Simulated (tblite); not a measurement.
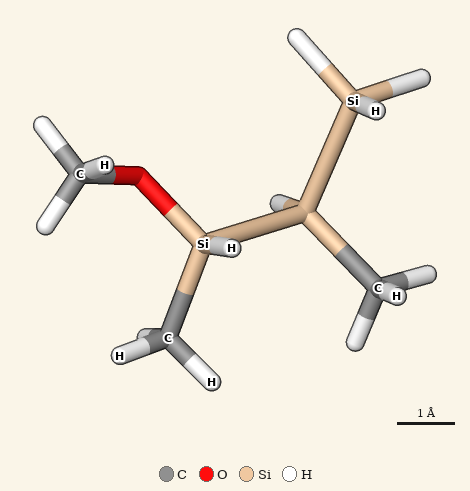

Figure 1. The starting structure (stick view, seen at a tilt). Bond lengths as drawn: C–H 1.09 to 1.10 Å, C–O 1.43 Å, C–Si 1.84 to 1.85 Å, H–Si 1.48 to 1.49 Å, O–Si 1.66 Å and Si–Si 2.30 to 2.32 Å.

**Geometry relaxation of C3H14OSi3 (part 1 of 2)**

C3H14OSi3, computed with GFN2-xTB geometry optimisation, gas phase (tblite 0.8.0).

Input:
```
{"job": {"xc": "GFN2-xTB", "basis": "xTB", "kind": "relax"}, "charge": 0, "multiplicity": 1}
C      3.056000     1.093200    -0.015500
O      1.749700     0.836500     0.499500
Si     0.781100    -0.257400    -0.283900
C      1.296600    -2.003800    -0.048000
Si    -1.406700    -0.029100     0.467800
C     -2.488300    -1.232400    -0.438300
Si    -2.027600     2.118700    -0.072400
H      3.539900     1.835400     0.639000
H      3.670200     0.187800    -0.021300
H      2.983300     1.522000    -1.017700
H      0.807800     0.060200    -1.739000
H      0.640300    -2.706900    -0.577700
H      2.312000    -2.167500    -0.394300
H      1.282600    -2.289100     1.016500
H     -1.492400    -0.269000     1.931300
H     -2.187100    -2.262200    -0.211700
H     -2.437000    -1.087200    -1.517200
H     -3.531200    -1.132700    -0.132100
H     -3.451600     2.333900     0.313800
H     -1.903700     2.337600    -1.528100
H     -1.202900     3.128900     0.648100
```

The first line tells a small driver script what to run in tblite; the rest is the geometry in Å.

Machine: 1 CPU thread, shared host.

Launched with:
```bash
OMP_NUM_THREADS=1 python <driver script> task.json out
```

Output:
```
step      E/eV     max force
  0    -620.73679    1.778
  1    -620.85998    0.703
  2    -620.88924    0.313
  3    -620.90723    0.363
  4    -620.91973    0.362
  5    -620.93472    0.347
  6    -620.94919    0.305
  7    -620.96536    0.307
  8    -620.98013    0.246
  9    -620.99237    0.218
 10    -621.00056    0.147
 11    -621.00540    0.155
 12    -621.00987    0.162
 13    -621.01598    0.190
 14    -621.02336    0.226
 15    -621.03062    0.185
 16    -621.03644    0.158
 17    -621.04132    0.170
 18    -621.04634    0.160
 19    -621.05131    0.145
 20    -621.05535    0.132
 21    -621.05843    0.135
 22    -621.06115    0.120
 23    -621.06407    0.136
 24    -621.06733    0.149
 25    -621.07025    0.142
 26    -621.07232    0.128
 27    -621.07381    0.118
 28    -621.07545    0.173
 29    -621.07765    0.187
 30    -621.08017    0.129
 31    -621.08215    0.098
 32    -621.08331    0.064
 33    -621.08417    0.101
 34    -621.08512    0.102
 35    -621.08612    0.066
 36    -621.08689    0.057
 37    -621.08744    0.053
 38    -621.08798    0.072
 39    -621.08863    0.073
 40    -621.08933    0.070
 41    -621.08993    0.058
 42    -621.09048    0.048
 43    -621.09120    0.090
 44    -621.09229    0.120
 45    -621.09364    0.116
 46    -621.09478    0.072
 47    -621.09558    0.066
 48    -621.09628    0.057
 49    -621.09703    0.061
 50    -621.09773    0.055
 51    -621.09825    0.048
 52    -621.09867    0.043
 53    -621.09910    0.052
 54    -621.09954    0.046
 55    -621.09985    0.038
 56    -621.09985    0.038
 57    -621.09994    0.030
 58    -621.10013    0.027
 59    -621.10020    0.031
 60    -621.10039    0.026
 61    -621.10048    0.021
 62    -621.10056    0.022
 63    -621.10065    0.026
 64    -621.10077    0.028
 65    -621.10088    0.027
 66    -621.10098    0.020
 67    -621.10108    0.027
 68    -621.10119    0.029
 69    -621.10132    0.025
 70    -621.10145    0.025
 71    -621.10156    0.024
 72    -621.10170    0.034
 73    -621.10189    0.039
 74    -621.10210    0.030
 75    -621.10230    0.030
 76    -621.10244    0.028
 77    -621.10255    0.025
 78    -621.10268    0.025
 79    -621.10282    0.026
 80    -621.10295    0.030
 81    -621.10307    0.027
 82    -621.10318    0.022
 83    -621.10328    0.020
 84    -621.10336    0.017
 85    -621.10343    0.018
 86    -621.10350    0.022
 87    -621.10360    0.023
 88    -621.10373    0.024
 89    -621.10389    0.029
 90    -621.10407    0.031
 91    -621.10424    0.026
 92    -621.10439    0.025
 93    -621.10454    0.026
 94    -621.10468    0.026
 95    -621.10482    0.023
 96    -621.10495    0.019
 97    -621.10507    0.020
 98    -621.10520    0.025
 99    -621.10533    0.025
100    -621.10543    0.030
101    -621.10551    0.028
102    -621.10559    0.023
103    -621.10570    0.022
104    -621.10585    0.031
105    -621.10595    0.026
106    -621.10602    0.018
107    -621.10608    0.016
108    -621.10615    0.018
109    -621.10621    0.023
110    -621.10626    0.021
111    -621.10631    0.018
112    -621.10636    0.022
113    -621.10643    0.025
114    -621.10652    0.026
115    -621.10660    0.022
116    -621.10665    0.025
117    -621.10671    0.023
118    -621.10679    0.021
119    -621.10691    0.031
120    -621.10702    0.029
121    -621.10713    0.027
122    -621.10723    0.026
123    -621.10733    0.020
124    -621.10745    0.022
125    -621.10759    0.030
126    -621.10775    0.039
127    -621.10793    0.035
128    -621.10808    0.028
129    -621.10818    0.018
130    -621.10825    0.015
131    -621.10828    0.021
132    -621.10832    0.022
133    -621.10834    0.015
134    -621.10837    0.008
135    -621.10839    0.009
136    -621.10842    0.011
137    -621.10844    0.011
138    -621.10848    0.011
139    -621.10852    0.013
140    -621.10857    0.014
141    -621.10862    0.020
142    -621.10868    0.024
143    -621.10876    0.025
144    -621.10888    0.027
145    -621.10903    0.026
146    -621.10917    0.023
147    -621.10930    0.020
148    -621.10941    0.031
149    -621.10948    0.039
150    -621.10962    0.023
151    -621.10977    0.022
152    -621.10993    0.025
153    -621.11010    0.023
154    -621.11029    0.027
155    -621.11052    0.023
156    -621.11069    0.023
157    -621.11083    0.027
158    -621.11093    0.028
159    -621.11101    0.022
160    -621.11109    0.019
161    -621.11115    0.016
162    -621.11120    0.017
163    -621.11125    0.014
164    -621.11131    0.014
165    -621.11138    0.014
166    -621.11145    0.017
167    -621.11152    0.021
168    -621.11159    0.022
169    -621.11167    0.017
170    -621.11175    0.017
171    -621.11182    0.017
172    -621.11189    0.018
173    -621.11196    0.027
174    -621.11204    0.022
175    -621.11216    0.026
176    -621.11235    0.020
177    -621.11244    0.020
178    -621.11250    0.015
179    -621.11256    0.018
180    -621.11263    0.020
181    -621.11272    0.019
182    -621.11282    0.029
183    -621.11295    0.035
184    -621.11312    0.033
185    -621.11331    0.029
186    -621.11347    0.022
187    -621.11357    0.019
188    -621.11365    0.021
189    -621.11374    0.022
190    -621.11385    0.027
191    -621.11396    0.023
192    -621.11403    0.028
193    -621.11411    0.025
194    -621.11424    0.027
195    -621.11434    0.029
196    -621.11447    0.026
197    -621.11456    0.024
198    -621.11466    0.024
199    -621.11479    0.032
200    -621.11498    0.040
201    -621.11519    0.037
202    -621.11535    0.029
203    -621.11545    0.026
204    -621.11553    0.023
205    -621.11560    0.025
206    -621.11566    0.028
207    -621.11573    0.025
208    -621.11582    0.021
209    -621.11587    0.020
210    -621.11593    0.016
211    -621.11598    0.016
212    -621.11605    0.018
213    -621.11612    0.024
214    -621.11620    0.024
215    -621.11628    0.025
216    -621.11636    0.020
217    -621.11643    0.019
218    -621.11649    0.017
219    -621.11653    0.014
220    -621.11657    0.013
221    -621.11660    0.014
222    -621.11663    0.018
223    -621.11666    0.011
224    -621.11668    0.011
225    -621.11671    0.012
226    -621.11674    0.016
227    -621.11677    0.014
228    -621.11680    0.013
229    -621.11682    0.012
230    -621.11685    0.017
231    -621.11688    0.021
232    -621.11693    0.019
233    -621.11699    0.015
234    -621.11704    0.016
235    -621.11709    0.016
236    -621.11713    0.012
237    -621.11715    0.012
238    -621.11717    0.025
239    -621.11721    0.017
240    -621.11725    0.012
241    -621.11729    0.013
242    -621.11733    0.012
243    -621.11735    0.011
244    -621.11738    0.014
245    -621.11741    0.010
246    -621.11743    0.011
247    -621.11744    0.010
248    -621.11746    0.012
249    -621.11747    0.013
250    -621.11749    0.009
251    -621.11750    0.007
252    -621.11751    0.007
253    -621.11751    0.008
254    -621.11752    0.008
255    -621.11754    0.007
256    -621.11755    0.008
257    -621.11756    0.009
258    -621.11758    0.011
259    -621.11761    0.013
260    -621.11762    0.013
261    -621.11764    0.009
262    -621.11765    0.007
263    -621.11766    0.007
264    -621.11767    0.006
265    -621.11768    0.008
266    -621.11769    0.006
267    -621.11769    0.005
268    -621.11770    0.005
269    -621.11770    0.006
270    -621.11771    0.008
271    -621.11771    0.007
272    -621.11772    0.007
273    -621.11773    0.007
274    -621.11774    0.007
275    -621.11775    0.008
276    -621.11776    0.006
277    -621.11777    0.005
278    -621.11778    0.005
279    -621.11778    0.007
280    -621.11779    0.008
281    -621.11780    0.008
282    -621.11782    0.008
283    -621.11783    0.008
284    -621.11785    0.010
285    -621.11786    0.009
286    -621.11788    0.007
287    -621.11789    0.008
288    -621.11790    0.009
289    -621.11791    0.009
290    -621.11792    0.009
291    -621.11793    0.009
292    -621.11794    0.006
293    -621.11794    0.005
294    -621.11795    0.005
295    -621.11795    0.006
296    -621.11796    0.007
297    -621.11796    0.006
298    -621.11797    0.004
```

Trajectory as extended XYZ (Å, eV, eV/Å), 12 frames, from step=0 to step=298:
```
21
Properties=species:S:1:pos:R:3:forces:R:3 step=0 energy=-620.73679
C     3.0560    1.0932   -0.0155   -0.3460   0.3590   0.6490
O     1.7497    0.8365    0.4995    0.4610  -0.4090  -0.8160
Si    0.7811   -0.2574   -0.2839   -0.9380   1.5010   0.0160
C     1.2966   -2.0038   -0.0480    0.4730  -1.6200   0.4050
Si   -1.4067   -0.0291    0.4678    1.2710   1.0620   0.6470
C    -2.4883   -1.2324   -0.4383   -0.5940  -0.9520  -0.1990
Si   -2.0276    2.1187   -0.0724   -0.3300   0.3200   0.3100
H     3.5399    1.8354    0.6390   -0.2160  -0.2320  -0.1170
H     3.6702    0.1878   -0.0213   -0.1560   0.1000  -0.0910
H     2.9833    1.5220   -1.0177    0.0450  -0.1770   0.0340
H     0.8078    0.0602   -1.7390    0.2050  -0.0680   0.1100
H     0.6403   -2.7069   -0.5777    0.2780   0.2590   0.1700
H     2.3120   -2.1675   -0.3943    0.1180  -0.2360  -0.0810
H     1.2826   -2.2891    1.0165   -0.0300   0.0900  -0.3950
H    -1.4924   -0.2690    1.9313   -0.1480  -0.1070  -0.1490
H    -2.1871   -2.2622   -0.2117   -0.1530   0.1930  -0.2070
H    -2.4370   -1.0872   -1.5172   -0.0230  -0.0800   0.1400
H    -3.5312   -1.1327   -0.1321    0.1110  -0.0490  -0.1330
H    -3.4516    2.3339    0.3138    0.3510   0.1630  -0.1970
H    -1.9037    2.3376   -1.5281   -0.0620   0.1170   0.2180
H    -1.2029    3.1289    0.6481   -0.3180  -0.2360  -0.3130
21
Properties=species:S:1:pos:R:3:forces:R:3 step=27 energy=-621.07381
C     2.9902    1.0987    0.0380   -0.0130   0.0100   0.0020
O     1.6681    0.7506    0.3114   -0.0150   0.0350   0.0080
Si    0.7533   -0.3913   -0.4119    0.1010  -0.0170  -0.0580
C     1.4133   -2.1566   -0.0856    0.0010   0.0100  -0.0040
Si   -1.3353    0.1154    0.4320    0.0930  -0.0030   0.0070
C    -2.4540   -1.1858   -0.4024   -0.0230   0.0050   0.0360
Si   -2.1408    2.2499   -0.0142    0.0210  -0.0170  -0.0320
H     3.3039    1.8356    0.7785    0.0190  -0.0040  -0.0130
H     3.6556    0.2326    0.0873   -0.0560   0.0120   0.0270
H     3.0654    1.5368   -0.9612    0.0140  -0.0080   0.0220
H     0.8936   -0.2442   -1.8803   -0.0130   0.0180  -0.0150
H     0.7862   -2.8884   -0.5852    0.0060  -0.0490   0.0190
H     2.4289   -2.2980   -0.4497    0.0110   0.0090  -0.0260
H     1.4176   -2.3966    0.9743   -0.0280   0.0070   0.0280
H    -1.4488   -0.1817    1.8804   -0.0090   0.0080   0.0010
H    -2.1282   -2.1903   -0.1521   -0.0140  -0.0560  -0.0110
H    -2.4355   -1.0982   -1.4849   -0.0020   0.0200   0.0040
H    -3.4844   -1.0906   -0.0822   -0.0860   0.0000   0.0020
H    -3.5435    2.5146    0.3348    0.0220  -0.0370  -0.0020
H    -2.0423    2.4982   -1.4608   -0.0220   0.0670   0.0320
H    -1.3721    3.3061    0.6528   -0.0050  -0.0110  -0.0250
21
Properties=species:S:1:pos:R:3:forces:R:3 step=54 energy=-621.09954
C     2.9674    1.0967    0.0792    0.0010  -0.0010  -0.0060
O     1.6139    0.7811    0.1923    0.0230  -0.0010  -0.0150
Si    0.7860   -0.4209   -0.5428    0.0100   0.0180  -0.0210
C     1.4747   -2.1478   -0.0966    0.0040   0.0060  -0.0020
Si   -1.2884    0.0914    0.3297   -0.0190   0.0090   0.0340
C    -2.5356   -1.1668   -0.3829    0.0010  -0.0010   0.0040
Si   -2.1180    2.2346   -0.0304    0.0180  -0.0210  -0.0230
H     3.2076    1.8541    0.8272   -0.0210  -0.0110  -0.0150
H     3.5957    0.2184    0.2462   -0.0190   0.0100   0.0060
H     3.1821    1.4954   -0.9161    0.0050  -0.0130   0.0160
H     0.9790   -0.3118   -2.0098   -0.0130  -0.0110   0.0430
H     0.8619   -2.9343   -0.5259   -0.0090  -0.0110  -0.0120
H     2.4910   -2.3003   -0.4536    0.0230   0.0040  -0.0150
H     1.4834   -2.2978    0.9802    0.0010   0.0080   0.0230
H    -1.3427   -0.1764    1.7915    0.0230   0.0040  -0.0170
H    -2.2653   -2.1861   -0.1256   -0.0020  -0.0270  -0.0090
H    -2.5942   -1.1082   -1.4655    0.0050   0.0080  -0.0160
H    -3.5319   -0.9874    0.0069   -0.0230  -0.0060   0.0000
H    -3.5161    2.3927    0.3904    0.0010   0.0230   0.0000
H    -2.0970    2.6171   -1.4497   -0.0030  -0.0030   0.0200
H    -1.3629    3.2733    0.6744   -0.0060   0.0150   0.0060
```

Run time: the GFN2-xTB geometry optimisation behind this (21 atoms in its input) took 3.6 s of wall time on one thread of Intel Xeon at 2.8 GHz. The machine was shared with other jobs.
